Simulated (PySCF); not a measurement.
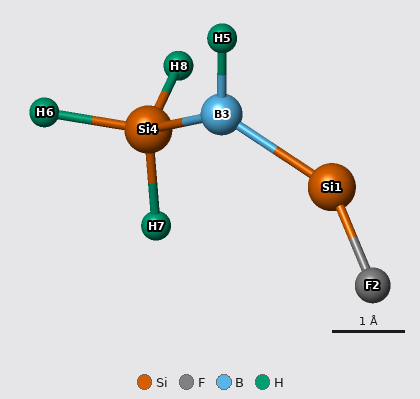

*The structure as given in the input (ball-and-stick view, seen at a tilt; atoms are numbered from 1 in the order of the input).*

Bond lengths as drawn: B–H 1.19 Å, B–Si 1.87 to 1.92 Å, F–Si 1.63 Å and H–Si 1.48 to 1.49 Å.

## Geometry relaxation of BSi$_{2}$H$_{4}$F

System: BSi$_{2}$H$_{4}$F.
Method: PBE0-D3(BJ)/def2-SVP geometry optimisation, gas phase (PySCF 2.14.0).

**Input**
```
{"job": {"xc": "PBE0", "basis": "def2-SVP", "d3": "d3bj", "grid": 2, "kind": "geom", "shake": 0.01}, "charge": 0, "multiplicity": 1}
Si     1.440562    -0.832294     1.251138
F      2.241611    -0.376100     2.592324
B      0.827559    -0.215358    -0.398960
Si    -0.984547     0.397559    -0.514640
H      1.313442    -0.718798    -1.361748
H     -1.298092     1.443494    -1.518058
H     -1.529038     0.948617     0.760067
H     -1.965420    -0.675672    -0.838023
```

The first line tells a small driver script what to run in PySCF; the rest is the geometry in Å.

Launched with:
```bash
OMP_NUM_THREADS=1 python <driver script> task.json out
```

**Log**
```
step   0  E = -705.35571332  max force = 0.038882
step   1  E = -705.36497305  max force = 0.023164
step   2  E = -705.36837497  max force = 0.010331
step   3  E = -705.37007902  max force = 0.004553
step   4  E = -705.37095185  max force = 0.007265
step   5  E = -705.37200008  max force = 0.007276
step   6  E = -705.37232207  max force = 0.003329
step   7  E = -705.37247616  max force = 0.001233
step   8  E = -705.37256797  max force = 0.002161
step   9  E = -705.37265617  max force = 0.002693
step  10  E = -705.37273588  max force = 0.001016
step  11  E = -705.37275343  max force = 0.000483
step  12  E = -705.37275922  max force = 0.000539
step  13  E = -705.37275554  max force = 0.000577
step  14  E = -705.37275288  max force = 0.000502
step  15  E = -705.37275745  max force = 0.000398
optimisation converged
```

**Trajectory as extended XYZ (Å, eV, eV/Å), 16 frames, from step=0 to step=15**
```
8
Properties=species:S:1:pos:R:3:forces:R:3 step=0 energy=-19193.70660
Si    1.4406   -0.8323    1.2511   -0.2865  -0.6805   0.4213
F     2.2416   -0.3761    2.5923   -0.0431   0.2965  -0.5127
B     0.8276   -0.2154   -0.3990    1.5501   0.5510   0.0875
Si   -0.9846    0.3976   -0.5146   -1.9994   0.1349   0.5045
H     1.3134   -0.7188   -1.3618    0.2968  -0.3563  -0.2937
H    -1.2981    1.4435   -1.5181    0.4292   0.2380  -0.3278
H    -1.5290    0.9486    0.7601    0.0887   0.1047   0.2480
H    -1.9654   -0.6757   -0.8380   -0.0358  -0.2884  -0.1271
8
Properties=species:S:1:pos:R:3:forces:R:3 step=1 energy=-19193.95857
Si    1.3855   -0.9121    1.2567   -0.1395  -0.6379   0.5183
F     2.1769   -0.2239    2.4941    0.0620   0.2557  -0.1672
B     0.8527   -0.2423   -0.4113    0.8577   0.4738  -0.3253
Si   -1.0038    0.3855   -0.4800   -1.1911   0.0311   0.2106
H     1.3542   -0.7342   -1.3880    0.0274  -0.1375  -0.1433
H    -1.2192    1.4747   -1.4782    0.2680   0.0855  -0.1151
H    -1.5177    0.9085    0.8250    0.1015   0.0526   0.1107
H    -1.9824   -0.6847   -0.8463    0.0141  -0.1232  -0.0886
8
Properties=species:S:1:pos:R:3:forces:R:3 step=2 energy=-19194.05114
Si    1.2826   -0.9074    1.2514   -0.0281  -0.3880   0.2376
F     2.0844   -0.1785    2.4587    0.0287   0.2110  -0.0278
B     0.9110   -0.2145   -0.4732    0.3966   0.0816  -0.1015
Si   -1.0047    0.3714   -0.4479   -0.5312   0.0233  -0.0604
H     1.3894   -0.7541   -1.4455   -0.1198   0.0432  -0.0557
H    -1.1938    1.4708   -1.4491    0.1054   0.0264  -0.0007
H    -1.4482    0.9008    0.8855    0.0815  -0.0233   0.0157
H    -1.9746   -0.7170   -0.8079    0.0670   0.0258  -0.0073
8
Properties=species:S:1:pos:R:3:forces:R:3 step=3 energy=-19194.09751
Si    1.3220   -0.9555    1.2876   -0.0557  -0.2341   0.1196
F     2.0968   -0.0780    2.4148    0.0451   0.1590   0.0160
B     0.9034   -0.2544   -0.4503   -0.0574  -0.0063  -0.0769
Si   -1.0446    0.3572   -0.4457    0.1653   0.0151  -0.0028
H     1.3640   -0.7655   -1.4484   -0.0957   0.0857  -0.0375
H    -1.1085    1.5099   -1.4062   -0.0147  -0.0263   0.0403
H    -1.4679    0.8500    0.9086   -0.0255  -0.0350  -0.0635
H    -2.0192   -0.6924   -0.8882    0.0386   0.0419   0.0048
8
Properties=species:S:1:pos:R:3:forces:R:3 step=4 energy=-19194.12126
Si    1.3494   -0.9953    1.3269   -0.0317  -0.1086   0.0925
F     2.1058    0.0081    2.3646    0.0251   0.0998  -0.0083
B     0.8875   -0.3004   -0.4258   -0.1858  -0.0610  -0.0595
Si   -1.0551    0.3514   -0.4406    0.3736  -0.0047   0.0148
H     1.3270   -0.7757   -1.4505   -0.0485   0.0843  -0.0231
H    -1.0362    1.5385   -1.3575   -0.0588   0.0021   0.0201
H    -1.5039    0.8021    0.9156   -0.0630  -0.0118  -0.0278
H    -2.0284   -0.6574   -0.9607   -0.0110   0.0000  -0.0087
8
Properties=species:S:1:pos:R:3:forces:R:3 step=5 energy=-19194.14978
Si    1.4043   -1.0517    1.4142    0.0018   0.0511   0.0291
F     2.0977    0.1904    2.2264    0.0311  -0.0136   0.0032
B     0.8502   -0.4091   -0.3750   -0.2750  -0.0932  -0.0620
Si   -1.0532    0.3369   -0.4255    0.3742  -0.0243   0.0200
H     1.2582   -0.7984   -1.4471    0.0464   0.0513   0.0131
H    -0.9055    1.5827   -1.2464   -0.0785   0.0334   0.0054
H    -1.5876    0.7068    0.9203   -0.0602   0.0103   0.0115
H    -2.0182   -0.5861   -1.0950   -0.0397  -0.0151  -0.0204
8
Properties=species:S:1:pos:R:3:forces:R:3 step=6 energy=-19194.15854
Si    1.4215   -1.0650    1.4479    0.0099   0.0089   0.0398
F     2.1351    0.2205    2.1749    0.0183  -0.0201  -0.0130
B     0.8229   -0.4520   -0.3491   -0.1712   0.0064  -0.0574
Si   -1.0492    0.3382   -0.4239    0.1555  -0.0066   0.0112
H     1.2383   -0.8038   -1.4306    0.0677  -0.0030   0.0189
H    -0.8786    1.6027   -1.2119   -0.0384   0.0206   0.0040
H    -1.6336    0.6847    0.9082   -0.0211   0.0038   0.0133
H    -2.0104   -0.5539   -1.1435   -0.0206  -0.0102  -0.0168
8
Properties=species:S:1:pos:R:3:forces:R:3 step=7 energy=-19194.16274
Si    1.4171   -1.0723    1.4769    0.0190  -0.0442   0.0459
F     2.1917    0.2142    2.1388    0.0026   0.0011  -0.0270
B     0.7977   -0.4750   -0.3262   -0.0489   0.0634  -0.0413
Si   -1.0487    0.3454   -0.4290   -0.0469   0.0216  -0.0086
H     1.2378   -0.8111   -1.4030    0.0570  -0.0353   0.0220
H    -0.8733    1.6236   -1.1944    0.0000   0.0024   0.0043
H    -1.6719    0.6760    0.8911    0.0124  -0.0069   0.0088
H    -2.0043   -0.5292   -1.1820    0.0048  -0.0021  -0.0041
8
Properties=species:S:1:pos:R:3:forces:R:3 step=8 energy=-19194.16524
Si    1.4158   -1.0804    1.5093    0.0186  -0.0567   0.0182
F     2.2383    0.2175    2.0884    0.0047   0.0253  -0.0178
B     0.7748   -0.4953   -0.3011   -0.0107   0.0542  -0.0202
Si   -1.0536    0.3514   -0.4338   -0.1111   0.0342  -0.0193
H     1.2400   -0.8223   -1.3707    0.0463  -0.0401   0.0235
H    -0.8623    1.6428   -1.1731    0.0128  -0.0078   0.0046
H    -1.7088    0.6635    0.8761    0.0234  -0.0121   0.0053
H    -1.9981   -0.5056   -1.2229    0.0160   0.0030   0.0057
8
Properties=species:S:1:pos:R:3:forces:R:3 step=9 energy=-19194.16764
Si    1.4303   -1.0902    1.5882   -0.0083  -0.0394  -0.0819
F     2.3322    0.2424    1.9342    0.0029   0.0286   0.0213
B     0.7181   -0.5455   -0.2366    0.0384   0.0046   0.0473
Si   -1.0706    0.3614   -0.4402   -0.1385   0.0425  -0.0308
H     1.2437   -0.8535   -1.2856    0.0247  -0.0270   0.0272
H    -0.8316    1.6808   -1.1133    0.0257  -0.0150   0.0011
H    -1.7978    0.6284    0.8420    0.0306  -0.0102  -0.0021
H    -1.9782   -0.4523   -1.3166    0.0244   0.0159   0.0179
8
Properties=species:S:1:pos:R:3:forces:R:3 step=10 energy=-19194.16980
Si    1.4318   -1.0940    1.5525    0.0105  -0.0389  -0.0020
F     2.3084    0.2244    1.9975   -0.0063   0.0078  -0.0045
B     0.7349   -0.5219   -0.2565   -0.0107   0.0393  -0.0044
Si   -1.0719    0.3624   -0.4425   -0.0523   0.0102  -0.0079
H     1.2510   -0.8451   -1.3052    0.0146  -0.0171   0.0106
H    -0.8485    1.6703   -1.1420    0.0172  -0.0058   0.0023
H    -1.7674    0.6455    0.8531    0.0168  -0.0043  -0.0014
H    -1.9922   -0.4701   -1.2848    0.0102   0.0087   0.0073
8
Properties=species:S:1:pos:R:3:forces:R:3 step=11 energy=-19194.17028
Si    1.4379   -1.1074    1.5449    0.0052  -0.0248   0.0066
F     2.3072    0.2137    1.9971    0.0023   0.0052   0.0010
B     0.7304   -0.5201   -0.2547   -0.0246   0.0195  -0.0107
Si   -1.0757    0.3678   -0.4431    0.0021  -0.0042   0.0028
H     1.2531   -0.8457   -1.2998    0.0051  -0.0031   0.0002
H    -0.8440    1.6746   -1.1411    0.0073   0.0018   0.0004
H    -1.7662    0.6505    0.8546    0.0036   0.0006  -0.0009
H    -1.9967   -0.4619   -1.2858   -0.0010   0.0050   0.0004
8
Properties=species:S:1:pos:R:3:forces:R:3 step=12 energy=-19194.17044
Si    1.4470   -1.1276    1.5423   -0.0007  -0.0016   0.0042
F     2.3156    0.1987    1.9837    0.0009  -0.0084   0.0015
B     0.7186   -0.5247   -0.2470   -0.0138  -0.0013  -0.0053
Si   -1.0799    0.3758   -0.4428    0.0277  -0.0113   0.0086
H     1.2509   -0.8469   -1.2889   -0.0037   0.0073  -0.0055
H    -0.8320    1.6839   -1.1324    0.0005   0.0063  -0.0001
H    -1.7740    0.6555    0.8531   -0.0051   0.0048  -0.0004
H    -2.0002   -0.4432   -1.2959   -0.0059   0.0043  -0.0031
8
Properties=species:S:1:pos:R:3:forces:R:3 step=13 energy=-19194.17034
Si    1.4521   -1.1503    1.5372   -0.0058   0.0148   0.0002
F     2.3218    0.1774    1.9748   -0.0017  -0.0182  -0.0005
B     0.7085   -0.5300   -0.2423    0.0033  -0.0169   0.0020
Si   -1.0812    0.3847   -0.4407    0.0297  -0.0088   0.0089
H     1.2452   -0.8460   -1.2843   -0.0080   0.0117  -0.0072
H    -0.8172    1.6937   -1.1225   -0.0033   0.0087   0.0005
H    -1.7792    0.6635    0.8531   -0.0073   0.0059   0.0009
H    -2.0039   -0.4215   -1.3032   -0.0068   0.0029  -0.0048
8
Properties=species:S:1:pos:R:3:forces:R:3 step=14 energy=-19194.17027
Si    1.4514   -1.1733    1.5298   -0.0083   0.0217  -0.0026
F     2.3252    0.1508    1.9712   -0.0044  -0.0219  -0.0034
B     0.7013   -0.5349   -0.2420    0.0184  -0.0258   0.0069
Si   -1.0798    0.3940   -0.4370    0.0161   0.0007   0.0041
H     1.2373   -0.8437   -1.2867   -0.0083   0.0110  -0.0055
H    -0.8018    1.7039   -1.1122   -0.0048   0.0084   0.0023
H    -1.7798    0.6733    0.8555   -0.0045   0.0043   0.0029
H    -2.0078   -0.3986   -1.3066   -0.0043   0.0017  -0.0046
8
Properties=species:S:1:pos:R:3:forces:R:3 step=15 energy=-19194.17039
Si    1.4464   -1.1768    1.5283   -0.0076   0.0118  -0.0031
F     2.3242    0.1433    1.9726   -0.0040  -0.0155  -0.0036
B     0.7020   -0.5365   -0.2448    0.0205  -0.0194   0.0070
Si   -1.0774    0.3960   -0.4355   -0.0005   0.0071  -0.0011
H     1.2349   -0.8433   -1.2916   -0.0061   0.0069  -0.0029
H    -0.7989    1.7067   -1.1089   -0.0020   0.0054   0.0031
H    -1.7771    0.6752    0.8574    0.0005   0.0015   0.0030
H    -2.0082   -0.3932   -1.3055   -0.0007   0.0022  -0.0023
```

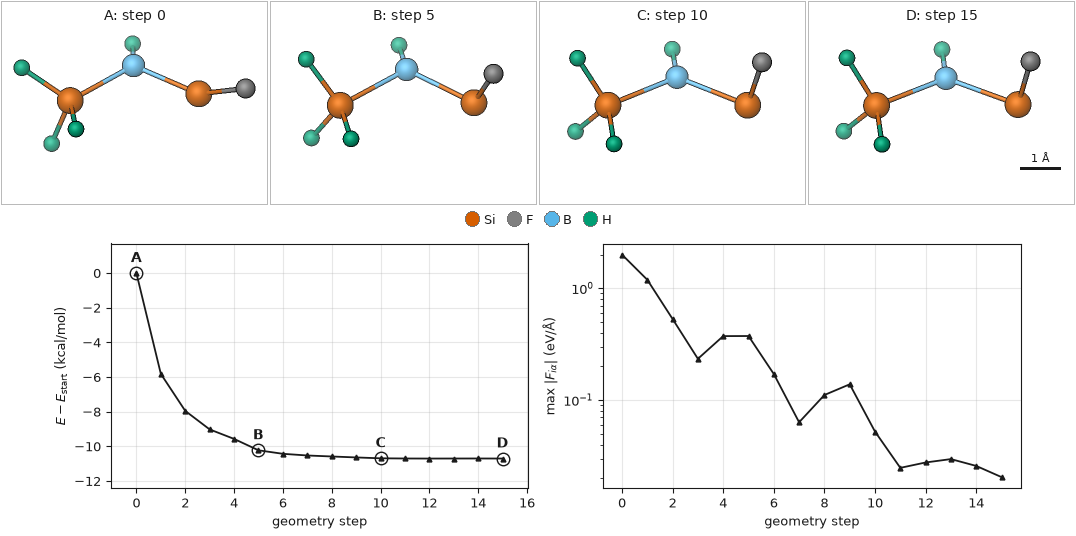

*Frames of the relaxation (ball-and-stick view, seen at a tilt) above the curves, on which the letters mark them (steps are counted from 0).*

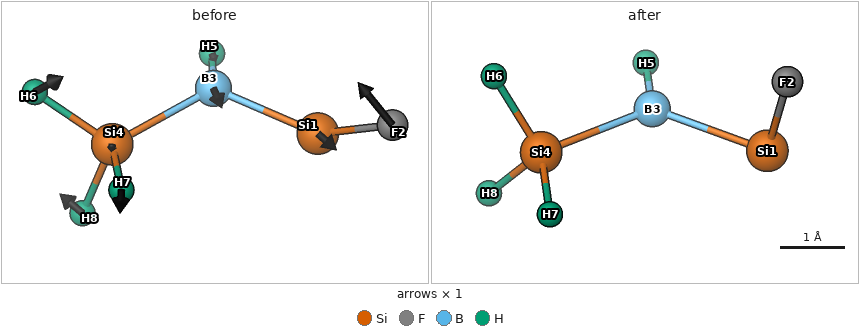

*Before (left) and after (right) the relaxation, at one scale (ball-and-stick view, seen at a tilt). The black arrows give the displacements, at true length.*

After 15 geometry steps the energy has fallen by 10.7 kcal/mol. Largest force component: 2 eV/Å at the start, 0.021 eV/Å at the end. The largest move after the best rigid fit is that of F2, 0.88 Å. By element the largest moves are F 0.88 Å, H 0.63 Å, Si 0.41 Å, B 0.37 Å. Among the contacts that change: Si1–B3 1.865 → 2.027 Å, B3–Si4 1.916 → 2.018 Å, B3–H5 1.190 → 1.214 Å, Si1–F2 1.627 → 1.646 Å. Among the angles that change: F2–Si1–B3 142.9° → 100.3°, B3–Si4–H6 117.8° → 106.4°, H7–Si4–H8 102.2° → 108.0°. (Atoms are counted from 1 in the order of the input.)

**Summary**

| quantity | value |
| --- | --- |
| outcome | converged |
| total energy | −705.372757 hartree |
| dipole moment | 1.22 D |
| point group | C1 |
| hardware | 1 CPU thread, shared host |
| wall time | 52 s |
| peak memory | 0.43 GiB |

Hardware: one thread of Arm Neoverse V1. The machine was shared with other jobs.
